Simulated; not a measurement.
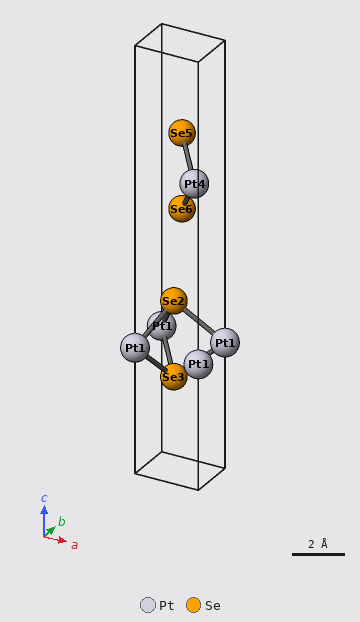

*The structure as given in the input (ball-and-stick view of the cell of the calculation, with the vacuum cut short, seen slightly off an axis; atoms are numbered from 1 in the order of the input). An atom can appear more than once, as a periodic image.*

# Single-point calculation of PtSe2

PtSe2 (slab, 6 atoms in the cell), computed with DFT PBE+D3(BJ), scalar-relativistic, plane waves, PAW, PAW set soft_1, no spin polarisation.

Figures and captions count atoms from 1; the log counts them from 0 in places.

**Output**
```
Engine: dft, aarch64-unknown-linux-gnu
Pseudopotentials: kind: paw
Pseudopotential: Pt, paw, valence charge 18, recommended cutoff 420 eV (normal), [file]
Pseudopotential: Se, paw, valence charge 16, recommended cutoff 420 eV (normal), [file]
Functional definition: PBE
  parameter kappa = 0.804
  parameter beta = 0.06672455060314922
  exchange = pbe_x(kappa = kappa, mu = beta*pi^2/3)
  correlation = pbe_c(beta = beta)
Crystal: 6 atoms, lattice volume = 259.109 Å³
Basis set: ecut = 420 eV, 5017 PW (Γ), exchange–correlation on 48×48×320 points (8 copies of the dense FFT grid, shifted against one another)
Bands: 60, of which v1, the nominal top of the filled ones, is band 50 counted from 1 (49 counted from 0)
Symmetry: 2 space group operations
k-points: 25 of 81 (time reversal used)
Non-local potential: Pt, projectors of the file, l = 0: 3, l = 1: 2, l = 2: 2, l = 3: 1
Non-local potential: Se, projectors of the file, l = 0: 2, l = 1: 2, l = 2: 3, l = 3: 1
PAW form: soft (Blöchl's): semilocal exchange-correlation on the pseudo side does not see the compensation charge
PAW one-centre angular grid: Pt, 590 points (default); XC on 64 Gauss nodes
PAW one-centre angular grid: Se, 590 points (default); XC on 64 Gauss nodes
Initial density: superposition of atomic densities (neutral atoms: chi_scale 0, normalization atom)
Initial wavefunctions: pseudopotential atomic-orbital guess
Functional: x = pbe(κ = 0.804, μ = 0.2195149727645171), c = pbe(β = 0.06672455060314922)
SCF iter   1: F=—  HF=-46928.576235 eV  |F-HF|=—  |Δ(HF+E_count)|=         —  Δρ=4.70e-2  dr2=6.21e0  ethr=3.10e-3  p=0.000 e·Å  D=2.46e-6 V/Å  ΔV_dip=-0.00 eV  dr2_dipole=2.89e-9  V_vac-E_F(+/−)=4.58/4.58 eV  ⟨swp⟩=7.1  Hψ=5733  notcnv=0  defer=9
efield: sawtooth ramp at fractional position 0.8846 (placed from the atoms, in the widest stretch of the axis that holds none; the zero of the levels goes with the place), width 0.0400; the density the first Hamiltonian is built on has a dipole p = 0.000 e·Å; the dipole correction subtracts the counter field D = 2.46e-6 V/Å, which shifts the + side's vacuum level by -0.00 eV against the − side's; the planar-averaged density in the ramp window peaks in size at 5.2e-6 e/Å³
preconditioner: auto → LDOS  [metal: Δε(μ)=0.054 eV  Ē_g=9.026 eV  σ=0.100 eV  W_gap=0.29  n_scr=70 (ndim 8)  ℏωp=15.3 eV  f_vac=0.483  D(μ)=4.82/eV (n_scr^D=12)  β→1.0]
SCF iter   2: F=—  HF=-46927.722835 eV  |F-HF|=—  |Δ(HF+E_count)|=   8.53e-1  Δρ=1.65e-2  dr2=8.12e-1  ethr=3.10e-3  p=0.001 e·Å  D=7.60e-4 V/Å  ΔV_dip=-0.02 eV  dr2_dipole=4.55e-3  V_vac-E_F(+/−)=4.67/4.68 eV  ⟨swp⟩=2.4  Hψ=3103  notcnv=0  defer=85
SCF iter   3: F=—  HF=-46927.526069 eV  |F-HF|=—  |Δ(HF+E_count)|=   1.97e-1  Δρ=8.02e-3  dr2=2.50e-1  ethr=8.12e-4  p=0.000 e·Å  D=1.66e-4 V/Å  ΔV_dip=-0.00 eV  dr2_dipole=9.89e-5  V_vac-E_F(+/−)=4.74/4.74 eV  ⟨swp⟩=2.5  Hψ=2854  notcnv=0  defer=93
SCF iter   4: F=—  HF=-46927.482144 eV  |F-HF|=—  |Δ(HF+E_count)|=   4.39e-2  Δρ=3.38e-3  dr2=6.05e-2  ethr=2.50e-4  p=-0.000 e·Å  D=-9.10e-5 V/Å  ΔV_dip=0.00 eV  dr2_dipole=2.53e-5  V_vac-E_F(+/−)=4.71/4.71 eV  ⟨swp⟩=2.0  Hψ=2152  notcnv=0  defer=88
SCF iter   5: F=—  HF=-46927.473398 eV  |F-HF|=—  |Δ(HF+E_count)|=   8.75e-3  Δρ=7.05e-4  dr2=4.17e-3  ethr=6.05e-5  p=-0.000 e·Å  D=-1.76e-5 V/Å  ΔV_dip=0.00 eV  dr2_dipole=6.40e-6  V_vac-E_F(+/−)=4.72/4.72 eV  ⟨swp⟩=1.8  Hψ=1759  notcnv=0  defer=86
SCF iter   6: F=—  HF=-46927.472938 eV  |F-HF|=—  |Δ(HF+E_count)|=   4.59e-4  Δρ=1.07e-4  dr2=1.01e-4  ethr=4.17e-6  p=-0.000 e·Å  D=-1.54e-5 V/Å  ΔV_dip=0.00 eV  dr2_dipole=3.96e-7  V_vac-E_F(+/−)=4.71/4.71 eV  ⟨swp⟩=2.0  Hψ=1947  notcnv=0  defer=86
SCF iter   7: F=—  HF=-46927.472936 eV  |F-HF|=—  |Δ(HF+E_count)|=   2.65e-6  Δρ=2.74e-5  dr2=8.59e-6  ethr=1.01e-7  p=0.000 e·Å  D=4.96e-6 V/Å  ΔV_dip=-0.00 eV  dr2_dipole=1.78e-7  V_vac-E_F(+/−)=4.71/4.71 eV  ⟨swp⟩=2.0  Hψ=2466  notcnv=0  defer=86
SCF iter   8: F=—  HF=-46927.472984 eV  |F-HF|=—  |Δ(HF+E_count)|=   4.82e-5  Δρ=9.64e-6  dr2=4.81e-7  ethr=8.59e-9  p=0.000 e·Å  D=2.14e-6 V/Å  ΔV_dip=-0.00 eV  dr2_dipole=3.94e-8  V_vac-E_F(+/−)=4.71/4.71 eV  ⟨swp⟩=2.0  Hψ=2477  notcnv=0  defer=86
SCF iter   9: F=-46927.472984 eV  HF=-46927.472984 eV  |F-HF|=1.71e-8  |Δ(HF+E_count)|=   2.26e-7  Δρ=1.83e-6  dr2=1.06e-8  ethr=1.00e-10  p=0.000 e·Å  D=1.16e-6 V/Å  ΔV_dip=-0.00 eV  dr2_dipole=1.44e-9  V_vac-E_F(+/−)=4.71/4.71 eV  ⟨swp⟩=19.2  Hψ=12536  notcnv=0
SCF 1 converged in 9 iterations: F = -46927.472984 eV  dr2 = 1.06e-8
  greatest PAW one-centre occupation: 1.000 electrons in one spin orbital (limit 2), on the Pt atom at site 0 (counted from 0), in its partial waves of l = 0
```

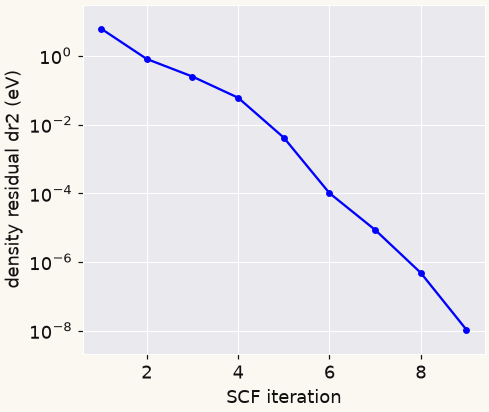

*Convergence of the self-consistent field: density residual dr2 against the SCF iteration.*

The residual falls at every step.

```
WARN: The output density's exchange-correlation potential varies sharply where the density is thin. Do not read a vacuum level from v_tot or v_xc, or from such a field of the output density. On a cell that repeats whose density bears no net charge and no dipole along the vacuum's axis use v_es (v_loc + v_h of the components); under efield.dipole_correction with no amplitude use v_es + v_field, which holds any external_charges[].barrier, or the levels of the report's work_function block, which leave it out; under a non-zero efield.amplitude the vacuum is tilted and has no level; on a cell that repeats and bears such a dipole with no correction it is tilted too, and efield.dipole_correction with no amplitude gives each side of its ramp a level where efield: is served; in a cell that repeats whose density bears a net charge (total_charge, or a fill off its count) it is curved and has none; of a slab under crystal.periodic whose density bears no net charge use v_es, which has a level on each side, short of where the two are joined; of another it falls or rises all the way out and has none; of a slab beside external_charges read slab_vacuum_level instead, which it has where they leave it neutral. The grid or the basis barely resolves most such structure, and the values can differ between equally converged runs; as a rule a tighter scf.convergence.dr2_threshold does not remove it. Where the density itself ripples (under the LDA too) a higher basis.ecutwfc lessens it. The files hold the spikes' plane waves up to the density's cutoff. Files: v_tot_of_output_density and the like, and their columns of v_z.tsv (output.write_potential); v_xc_of_output_density and the like, and their columns of v_comp_z.tsv (output.write_potential_components). Measured: with its Gaussian average of σ = 0.25 Å subtracted twice, the exchange-correlation potential is over 0.1 eV at 427 of the grid points where the equally averaged density (valence and model cores) is under 1e-3 e/Å³, and 0.313 eV at the most among them, at an averaged density of 7.4e-8 e/Å³. The input density's (outcome.potential() and, of a run that writes arrays, v_tot and v_xc) is over 0.1 eV, so measured, at 30 points of its own thin density, 0.124 eV at the most. See output.write_potential in the manual, Limitations
SCF converged after 9 iterations
Free energy (F): -46927.472984 eV
Harris-Foulkes:  -46927.472984 eV  (|F-HF|=1.71e-8)
Internal energy: -46927.446124 eV  (E = F + TS)
E sigma→0 (E₀):  -46927.459554 eV
Entropy (-TS):   -0.026861 eV (-4.477 meV/atom)
Fermi energy:    3.543618 eV
Dipole field:    D = -0.000044 V/Å  (p = -0.000062 e·Å, saw-weighted, corrected)
Work function:   Φ+ = 4.7134 eV   Φ− = 4.7124 eV
Levels:          The Fermi level and band energies are counted from a zero that moves with the ramp; work functions are not
--- Per-component energies (eV) ---
  E_band       = -2869.148986
  E_kinetic    = 1632.124955
  E_local      = -83779.233801  (includes V_loc(G=0)·N_el)
  E_nonlocal   = -1005.715848
  E_hartree    = 41288.081817
  E_xc         = -802.020508
  E_vxc        = -900.202606  (∫ρ·V_xc dr)
  E_paw        = -27490.437406  (= ΣΔE_a)
  E_vpaw       = -1392.297824  (= ΣTr[D̂ρ^β])
  E_aug_tail   = 0.000663  (compensation charges beyond the density's cutoff)
  E_efield     = 0.000000  (sawtooth field / dipole correction)
  E_vefield    = 0.000000  (∫n·V_field dr)
  E_ewald      = 23231.811130
  E_disp       = -2.057126  (pairwise vdW)
  E_smearing   = -0.026861  (= −TS)
  E_closure    = 0.000000  (closes the sum)
  Σ components = -46927.472984   (vs F -46927.472984, Δ=0.00e0)
--- Forces (eV/Å), atoms counted from 1 ---
  atom   1  Pt    -0.00127617     0.00073680     0.18091335
  atom   2  Se    -0.00292489     0.00168869     0.05216394
  atom   3  Se     0.00199779    -0.00115342    -0.04393928
  atom   4  Pt     0.00127583    -0.00073660    -0.18090021
  atom   5  Se    -0.00199764     0.00115334     0.04394525
  atom   6  Se     0.00292499    -0.00168875    -0.05218307
  max |Σ_I F_I| component: 8.77e-8 eV/Å
--- Band table (eV; the first three rows and the last of 25) ---
  k-point 0: bands = ["-95.4837", "-95.4837", "-49.9038", "-49.9038", "-49.5198", "-49.5198", "-49.5194", "-49.5194", "-45.1015", "-45.1015", "-45.1013", "-45.1012", "-45.0934", "-45.0933", "-45.0932", "-45.0931", "-45.0904", "-45.0903", "-45.0500", "-45.0500", "-45.0500", "-45.0500", "-45.0344", "-45.0344", "-45.0344", "-45.0344", "-45.0286", "-45.0286", "-11.6133", "-11.5934", "-10.1184", "-10.0797", "-3.0450", "-2.8927", "-1.3303", "-1.3299", "-1.3297", "-1.3293", "-0.7760", "-0.7757", "-0.7748", "-0.7748", "0.7528", "0.9135", "1.4842", "2.0496", "4.1668", "4.1765", "4.1775", "4.1865", "4.3950", "4.3978", "4.4058", "4.4093", "6.2618", "6.6205", "7.7840", "8.0303", "9.1917", "9.3516"]
  k-point 1: bands = ["-95.4837", "-95.4836", "-49.9037", "-49.9036", "-49.5218", "-49.5218", "-49.5201", "-49.5200", "-45.1014", "-45.1014", "-45.1012", "-45.1012", "-45.0933", "-45.0933", "-45.0932", "-45.0932", "-45.0903", "-45.0902", "-45.0500", "-45.0500", "-45.0499", "-45.0499", "-45.0345", "-45.0345", "-45.0344", "-45.0344", "-45.0285", "-45.0285", "-11.4920", "-11.4723", "-10.0592", "-10.0222", "-2.8995", "-2.7498", "-1.5344", "-1.5328", "-1.2066", "-1.2057", "-0.9320", "-0.9079", "-0.8910", "-0.8903", "0.6516", "0.7730", "1.6645", "2.1614", "3.6344", "3.7092", "3.7776", "3.8740", "4.1142", "4.1282", "4.2851", "4.2973", "7.0048", "7.2966", "8.0100", "8.2555", "9.4345", "9.7423"]
  k-point 2: bands = ["-95.4836", "-95.4835", "-49.9032", "-49.9032", "-49.5271", "-49.5271", "-49.5215", "-49.5215", "-45.1013", "-45.1013", "-45.1010", "-45.1009", "-45.0934", "-45.0933", "-45.0932", "-45.0931", "-45.0900", "-45.0900", "-45.0500", "-45.0500", "-45.0496", "-45.0496", "-45.0345", "-45.0345", "-45.0343", "-45.0343", "-45.0283", "-45.0283", "-11.1625", "-11.1438", "-9.9013", "-9.8691", "-2.5871", "-2.4666", "-1.9500", "-1.9357", "-1.2604", "-1.2128", "-1.1581", "-1.1567", "-0.8560", "-0.8547", "0.3187", "0.3781", "1.6467", "1.8908", "2.8934", "3.0601", "3.2693", "3.4602", "3.4732", "3.5762", "4.5269", "4.5451", "7.8594", "8.1295", "8.5073", "8.6980", "9.3903", "10.0577"]
  k-point 24: bands = ["-95.4834", "-95.4833", "-49.9025", "-49.9025", "-49.5367", "-49.5367", "-49.5245", "-49.5245", "-45.1015", "-45.1015", "-45.1001", "-45.1001", "-45.0936", "-45.0935", "-45.0930", "-45.0929", "-45.0897", "-45.0896", "-45.0500", "-45.0500", "-45.0489", "-45.0489", "-45.0346", "-45.0346", "-45.0343", "-45.0343", "-45.0279", "-45.0279", "-10.4184", "-10.4104", "-9.5613", "-9.5514", "-3.2211", "-3.1971", "-1.8775", "-1.8155", "-1.7571", "-1.7050", "-1.5882", "-1.5840", "0.1198", "0.1256", "0.4377", "0.4551", "0.6742", "0.7748", "1.7043", "1.7502", "2.1163", "2.1347", "4.3379", "4.6060", "4.8621", "4.9134", "6.5229", "6.7273", "9.1029", "9.5195", "9.6454", "9.6845"]
```

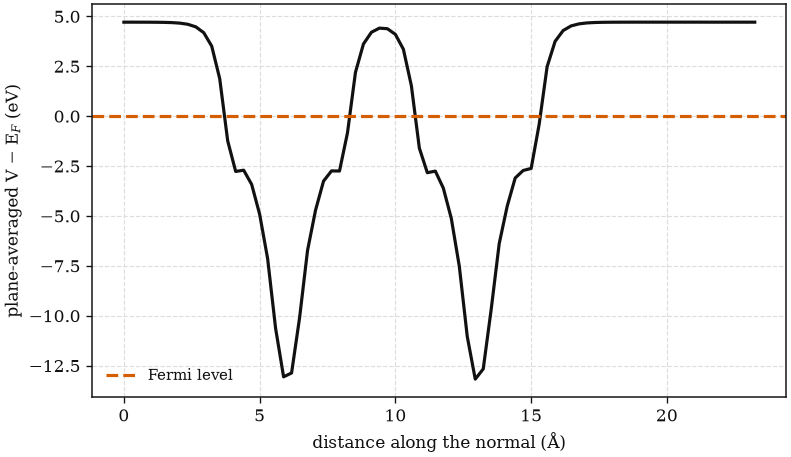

*Plane average of the electrostatic potential energy of an electron across the cell, from the Fermi level.*

The vacuum level lies 4.71 eV above the Fermi level.

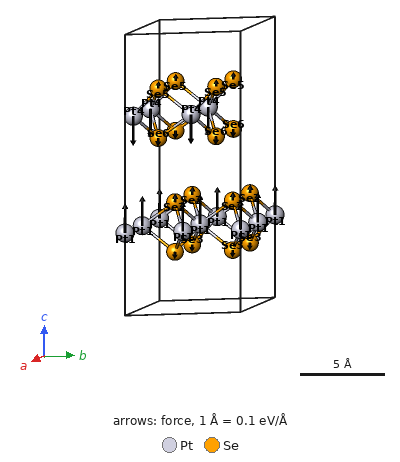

*Forces on the atoms as black arrows (ball-and-stick view of the 2 × 2 repeat of the cell, with the vacuum cut short, seen slightly off an axis; atoms are numbered from 1 in the order of the input).*

The largest act on Pt1, Pt4 (0.18 eV/Å). The geometry is not a stationary point of this energy.

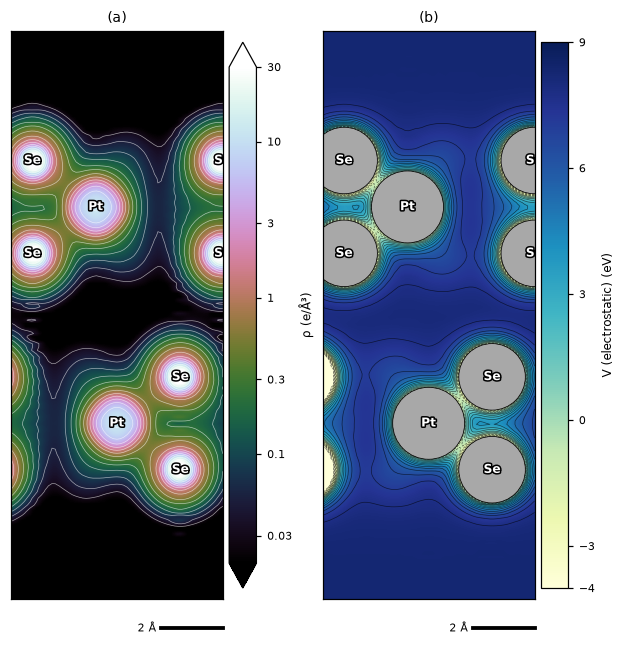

*(a) valence charge density (pseudo); (b) electrostatic potential (local pseudopotential plus Hartree) felt by an electron on the (110) plane of the calculation cell, a cut from vacuum to vacuum. Grey discs, where drawn, cover atomic cores.*

Atoms in the plane: Pt and Se. Pt–Se (2.55 Å): the density is about 0.53 e/Å³ at the midpoint. The density dies away to nearly zero in the vacuum. The fields are those of the smooth PAW valence density.

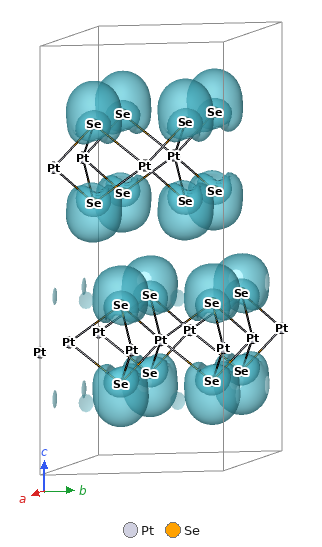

*Isosurface of the ELF at 0.7 (cyan), seen slightly off an axis. Only the valence region is drawn (cores and ρ < 0.01 e/Å³ removed). Sticks mark near contacts.*

Profiles from the grid: Pt–Se (2.55 Å): the ELF is about 0.45 at the midpoint.

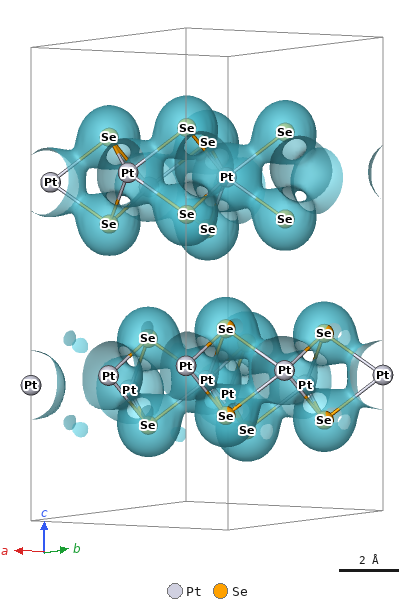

*Isosurface of the valence charge density (pseudo) at 0.4 e/Å³ (cyan), seen at an oblique angle. Sticks mark near contacts.*

At this value the density is joined into sheets; it holds about 85 % of the electrons treated as valence (semicore included). On the grid the lowest density along these lines, outside the cores, is 0.53 e/Å³ (Pt–Se, 2.55 Å).

This output came from the following input.

**Input**
```yaml
crystal:
  lattice:
    - [3.5659183294, 0.0, 0.0]
    - [-1.7829591647, 3.0881758611, 0.0]
    - [0.0, 0.0, 23.5292622539]
  atoms:
    - { symbol: Pt, position: [0.0, 0.0, 0.2553125338] }
    - { symbol: Se, position: [0.3333333333, 0.6666666667, 0.3193738523] }
    - { symbol: Se, position: [0.3333333333, 0.6666666667, 0.1912512152] }
    - { symbol: Pt, position: [0.8888888889, 1.1111111111, 0.5538612537] }
    - { symbol: Se, position: [0.5555555556, 0.4444444444, 0.6179225722] }
    - { symbol: Se, position: [0.5555555556, 0.4444444444, 0.4897999352] }
basis:
  ecutwfc: 420
kpoints:
  mp_grid: { grid: [9, 9, 1] }
hamiltonian:
  xc: pbe
  pseudopotentials: { kind: paw, paw: { folder: soft_1 } }
  dispersion: d3bj
scf:
  occupations: { method: gaussian, width: 0.1 }
output:
  forces: true
  eigenvalues: true
  write_density: true
  write_potential: true
  elf: true
  volumetric_format: npy
efield:
  axis: 3
  dipole_correction: true
  ramp_width: 0.04
```

Run as:
```bash
dft run input.yaml --threads 2 --pin off --max-ram 6144MiB --backend cpu --events-out ev --progress --plain --runs-dir out
```

**Key numbers**

```tsv
quantity	value
outcome	converged
electrons treated	100
free energy	−46927.4730 eV
work function, top face	4.71 eV
work function, bottom face	4.71 eV
Fermi energy	3.544 eV
gap on the k-point mesh	none (metallic)
work function (upper face)	4.71 eV
largest force (length of the vector)	0.181 eV/Å
hardware	2 threads of Arm Neoverse V1, 24 GiB of memory available, shared host
wall time	25 s (CPU time 49 s)
peak memory	0.64 GiB
```

**Remarks**

The program warns: the exchange-correlation potential is rough where the density is thin. Spin–orbit coupling is left out, which matters for Pt.
